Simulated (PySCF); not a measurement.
# C₁₄H₉BrO: NMR shifts at several levels of theory, part 2 of 2

PySCF 2.14.0. Atoms count from 0. Earlier steps stand in the parts before.

## 6. Shielding tensors: KT2/pcSseg-1

The job: settings as JSON, then the geometry in Å.

```
{"job": {"kind": "nmr", "xc": "KT2", "basis": "pcSseg-1", "pop": false}, "charge": 0, "multiplicity": 1}
O     -1.559793     2.947702     0.479957
C     -1.536931     1.732231     0.424665
C     -2.754679     0.920565     0.673322
C     -3.947056     1.593656     0.976561
C     -5.112780     0.884657     1.216932
C     -5.093090    -0.512730     1.154970
C     -3.914585    -1.184662     0.855179
C     -2.729438    -0.480306     0.610052
C     -1.472900    -1.232846     0.287647
C     -0.250110    -0.401572     0.039391
C      0.960105    -1.034729    -0.265766
C      2.102444    -0.278646    -0.498173
Br     3.721233    -1.153894    -0.904710
C      2.074635     1.118737    -0.434805
C      0.876670     1.743319    -0.132947
C     -0.286484     0.998145     0.105241
H     -3.915047     2.684421     1.013929
H     -6.040207     1.411009     1.453026
H     -6.007286    -1.081024     1.342842
H     -3.907696    -2.277226     0.808587
H     -1.259811    -1.941325     1.107599
H     -1.654838    -1.868571    -0.596955
H      1.009108    -2.124279    -0.321691
H      2.981858     1.695383    -0.620352
H      0.802350     2.831035    -0.071090
```

Method: GIAO KT2/pcSseg-1 NMR shielding, non-relativistic, gas phase.

The log of the run:

```text
coarse grid: 107280 points
cycle   1  E = -3208.4212398634  dE =  1.523e+00  |g| = 1.102e+00  |ddm| = 5.990e+00
cycle   2  E = -3204.6097960764  dE =  3.811e+00  |g| = 3.048e+00  |ddm| = 9.317e+00
cycle   3  E = -3207.8480352006  dE = -3.238e+00  |g| = 1.486e+00  |ddm| = 9.311e+00
cycle   4  E = -3208.5905958652  dE = -7.426e-01  |g| = 4.576e-01  |ddm| = 1.878e+00
cycle   5  E = -3208.5822419719  dE =  8.354e-03  |g| = 4.425e-01  |ddm| = 1.053e+00
cycle   6  E = -3208.6357031839  dE = -5.346e-02  |g| = 1.779e-01  |ddm| = 7.445e-01
cycle   7  E = -3208.6427375726  dE = -7.034e-03  |g| = 7.367e-02  |ddm| = 2.448e-01
cycle   8  E = -3208.6436099150  dE = -8.723e-04  |g| = 4.324e-02  |ddm| = 1.361e-01
cycle   9  E = -3208.6441122592  dE = -5.023e-04  |g| = 1.816e-02  |ddm| = 7.049e-02
cycle  10  E = -3208.6441947878  dE = -8.253e-05  |g| = 5.419e-03  |ddm| = 2.645e-02
cycle  11  E = -3208.6442020665  dE = -7.279e-06  |g| = 1.838e-03  |ddm| = 9.039e-03
final grid: 229544 points
cycle  12  E = -3208.6441306016  dE =  3.481e-06  |g| = 3.957e-03  |ddm| = 8.967e-03
cycle  13  E = -3208.6441053502  dE =  2.525e-05  |g| = 9.990e-03  |ddm| = 1.663e-02
cycle  14  E = -3208.6441345384  dE = -2.919e-05  |g| = 1.444e-03  |ddm| = 1.310e-02
cycle  15  E = -3208.6441350499  dE = -5.115e-07  |g| = 2.993e-04  |ddm| = 2.166e-03
cycle  16  E = -3208.6441350689  dE = -1.898e-08  |g| = 6.760e-05  |ddm| = 4.300e-04
cycle  17  E = -3208.6441350701  dE = -1.146e-09  |g| = 1.119e-05  |ddm| = 1.038e-04
cycle  18  E = -3208.6441350701  dE = -2.365e-11  |g| = 5.987e-06  |ddm| = 2.133e-05
converged SCF energy = -3208.6441350701

GIAO shielding tensors (ppm)
atom      isotropic    diamagn.    paramagn.     s11        s22        s33       span
  0 O     -176.765     399.901    -576.666   -653.496   -280.842    404.044   1057.540
  1 C       13.956     246.158    -232.202    -65.594      8.606     98.855    164.449
  2 C       58.152     257.050    -198.898    -22.171     29.791    166.834    189.004
  3 C       60.154     233.188    -173.034    -38.288     36.249    182.500    220.789
  4 C       60.783     253.808    -193.025    -36.463     48.407    170.405    206.868
  5 C       56.117     252.508    -196.392    -46.085     44.486    169.949    216.034
  6 C       59.986     243.320    -183.334    -34.529     54.674    159.812    194.340
  7 C       50.552     256.243    -205.691    -31.488     17.338    165.805    197.294
  8 C      149.534     255.148    -105.614    137.204    141.859    169.539     32.335
  9 C       48.927     258.526    -209.599    -29.876     16.330    160.327    190.202
 10 C       56.047     248.894    -192.847    -30.160     62.254    136.045    166.205
 11 C       44.633     258.331    -213.698    -39.626     55.376    118.150    157.776
 12 Br    1936.934    3126.472   -1189.538   1500.155   1508.218   2802.430   1302.275
 13 C       56.277     251.011    -194.734    -32.083     56.073    144.841    176.924
 14 C       59.067     250.859    -191.792    -35.122     37.640    174.684    209.806
 15 C       59.716     259.360    -199.644    -18.154     28.732    168.570    186.724
 16 H       22.742      31.568      -8.826     17.672     23.598     26.956      9.284
 17 H       23.814      24.575      -0.760     19.985     25.254     26.204      6.219
 18 H       23.814      25.141      -1.327     20.254     24.675     26.511      6.257
 19 H       24.001      30.198      -6.197     19.730     23.664     28.609      8.878
 20 H       26.954      31.264      -4.310     20.096     29.308     31.458     11.363
 21 H       26.952      31.253      -4.301     20.098     29.301     31.458     11.360
 22 H       23.892      32.843      -8.951     18.138     22.345     31.193     13.056
 23 H       23.777      30.428      -6.651     18.533     23.757     29.042     10.509
 24 H       22.860      33.333     -10.473     17.642     24.096     26.843      9.201
```

Wall time 65 s (8 threads of Intel Xeon Platinum 8488C (Sapphire Rapids), shared host).

This run: δ C1 169.3, C11 138.6, C9 134.3, C7 132.7, H16 8.44, H24 8.32 ppm.

## 7. Shielding tensors: HF/pcSseg-1

The job, as its differences from that of step 6:

```diff
@@ -1,2 +1,2 @@
-{"job": {"kind": "nmr", "xc": "KT2", "basis": "pcSseg-1", "pop": false}, "charge": 0, "multiplicity": 1}
+{"job": {"kind": "nmr", "xc": "HF", "basis": "pcSseg-1", "pop": false}, "charge": 0, "multiplicity": 1}
 O     -1.559793     2.947702     0.479957
```

Level: GIAO HF/pcSseg-1 NMR shielding, non-relativistic, gas phase.

The log of the run:

```text
final grid: 229544 points
cycle   1  E = -3181.9820833455  dE =  4.137e+00  |g| = 1.051e+00  |ddm| = 5.687e+00
cycle   2  E = -3182.1750427790  dE = -1.930e-01  |g| = 7.417e-01  |ddm| = 2.259e+00
cycle   3  E = -3182.2806317558  dE = -1.056e-01  |g| = 1.639e-01  |ddm| = 1.242e+00
cycle   4  E = -3182.2884143182  dE = -7.783e-03  |g| = 4.682e-02  |ddm| = 2.956e-01
cycle   5  E = -3182.2890851175  dE = -6.708e-04  |g| = 1.664e-02  |ddm| = 9.178e-02
cycle   6  E = -3182.2891948019  dE = -1.097e-04  |g| = 7.105e-03  |ddm| = 3.824e-02
cycle   7  E = -3182.2892268204  dE = -3.202e-05  |g| = 2.996e-03  |ddm| = 2.461e-02
cycle   8  E = -3182.2892326232  dE = -5.803e-06  |g| = 9.547e-04  |ddm| = 1.201e-02
cycle   9  E = -3182.2892332253  dE = -6.021e-07  |g| = 3.795e-04  |ddm| = 3.505e-03
cycle  10  E = -3182.2892333275  dE = -1.022e-07  |g| = 1.671e-04  |ddm| = 1.073e-03
cycle  11  E = -3182.2892333517  dE = -2.420e-08  |g| = 6.866e-05  |ddm| = 5.802e-04
cycle  12  E = -3182.2892333557  dE = -3.942e-09  |g| = 2.976e-05  |ddm| = 1.595e-04
cycle  13  E = -3182.2892333570  dE = -1.315e-09  |g| = 1.400e-05  |ddm| = 1.180e-04
cycle  14  E = -3182.2892333572  dE = -2.237e-10  |g| = 6.142e-06  |ddm| = 4.523e-05
converged SCF energy = -3182.2892333572

GIAO shielding tensors (ppm)
atom      isotropic    diamagn.    paramagn.     s11        s22        s33       span
  0 O     -199.763     401.067    -600.830   -666.034   -359.200    425.945   1091.979
  1 C        2.522     242.350    -239.828   -101.524     -9.009    118.098    219.622
  2 C       56.400     257.480    -201.080    -41.351     32.219    178.332    219.683
  3 C       49.764     237.673    -187.910    -68.628     26.028    191.891    260.519
  4 C       59.204     257.433    -198.229    -54.634     47.820    184.425    239.060
  5 C       47.362     255.789    -208.427    -75.688     34.856    182.918    258.606
  6 C       58.586     245.942    -187.356    -51.827     53.678    173.908    225.735
  7 C       42.989     255.753    -212.764    -63.469      8.648    183.787    247.256
  8 C      163.275     242.003     -78.728    153.537    154.523    181.765     28.228
  9 C       41.551     259.635    -218.084    -62.238      6.106    180.785    243.023
 10 C       54.250     248.485    -194.235    -48.339     58.020    153.068    201.406
 11 C       41.142     254.685    -213.543    -73.943     51.986    145.383    219.326
 12 Br    2227.868    3120.591    -892.723   1831.775   1864.737   2987.093   1155.318
 13 C       54.892     252.128    -197.235    -51.106     53.004    162.779    213.884
 14 C       49.297     251.167    -201.870    -66.090     25.667    188.316    254.407
 15 C       56.805     259.177    -202.372    -39.379     31.056    178.737    218.116
 16 H       22.435      30.157      -7.722     16.632     23.233     27.439     10.807
 17 H       24.045      25.281      -1.235     19.562     25.856     26.719      7.157
 18 H       23.779      25.618      -1.839     19.733     24.760     26.844      7.111
 19 H       24.133      29.634      -5.501     18.902     24.301     29.195     10.293
 20 H       27.439      30.735      -3.295     19.669     29.777     32.871     13.202
 21 H       27.439      30.724      -3.285     19.676     29.771     32.870     13.193
 22 H       23.948      32.127      -8.179     17.090     22.809     31.946     14.856
 23 H       23.909      30.647      -6.738     17.840     24.235     29.654     11.814
 24 H       22.512      32.711     -10.199     16.535     23.653     27.347     10.811
```

Wall time 68 s (8 threads of Intel Xeon Platinum 8488C (Sapphire Rapids), shared host).

In short: δ C1 188.3, C11 149.7, C9 149.3, C7 147.9, H16 9.25, H24 9.17 ppm.

## 8. Side by side: NMR shifts

Shifts (ppm) of some atoms, chosen among heavy atoms and hydrogens apart, with basis size and wall time:

```csv
run,C1,C14,C3,H16,H24,O0,Br12,functions,time
PBE0/pcSseg-1,183.6,136.2,135.3,8.83,8.72,560.2,591,341,1.8 min
PBE/pcSseg-1,179.8,132.8,131.8,8.60,8.47,559.1,668,341,64 s
wB97X-D/pcSseg-1,186.4,137.8,137.0,8.88,8.77,557.4,565,341,2.2 min
KT2/pcSseg-1,169.3,124.2,123.1,8.44,8.32,507.4,640,341,65 s
HF/pcSseg-1,188.3,141.6,141.1,9.25,9.17,533.1,405,341,68 s
```

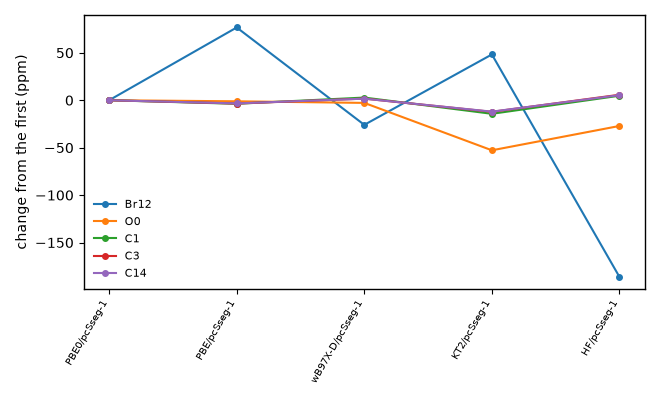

How five of the tabulated atoms move from run to run.

## 9. Summary of results

What follows sums up all 2 parts.

```
                                                              quantity                                                                                                value
                                                           point group                                                                                                   Cs
                                  rotational constants (main isotopes)                                                                                 1.26, 0.18, 0.16 GHz
                                13C shifts against TMS (PBE0/pcSseg-1)  183.6, 148.6, 145.1, 143.4, 138.6, 136.8, 136.3, 136.2, 135.3, 134.8, 133.5, 133.3, 132.4, 33.1 ppm
1H shifts against TMS (PBE0/pcSseg-1, means over atoms taken as alike)                                                   8.83, 8.72, 7.73, 7.71, 7.66, 7.62, 7.51, 4.28 ppm
                                17O shifts against H2O (PBE0/pcSseg-1)                                                                                            560.2 ppm
                               79Br shifts against HBr (PBE0/pcSseg-1)                                                                                              591 ppm
                                            range of the shift of Br12                                                                                       405 to 668 ppm
```

What this shows: Single values in the summary come from the first sound run of each kind (PBE0/pcSseg-1), which need not be the best level. The optimisation took 5 steps and gained 0.053 eV; among the close pairs (by a distance rule), C11–Br12 changed most, from 1.904 to 1.885 Å. C11 stands next to heavy halogen, whose spin-orbit shielding this run leaves out, so the computed shift lies too far downfield, most of all for carbon beside Br or I. The most deshielded carbon is C1 (ketone carbonyl carbon), at 183.6 ppm: the double bond to the heteroatom, with no lone-pair donor beside it, deshields it most. At PBE0/pcSseg-1: The widest tensor belongs to Br12: span 1300 ppm, with a paramagnetic part of -1128 ppm. NICS(1)zz of -27 ppm above the planar ring from C2 marks a diatropic (aromatic) ring current. NICS(1)zz of -24 ppm above the planar ring from C9 marks a diatropic (aromatic) ring current. Across the 5 runs the shift of Br12 moves most, between 405 (HF/pcSseg-1) and 668 ppm (PBE/pcSseg-1). Spin-orbit coupling is left out, which matters for shieldings and couplings at and beside the heavy atoms.
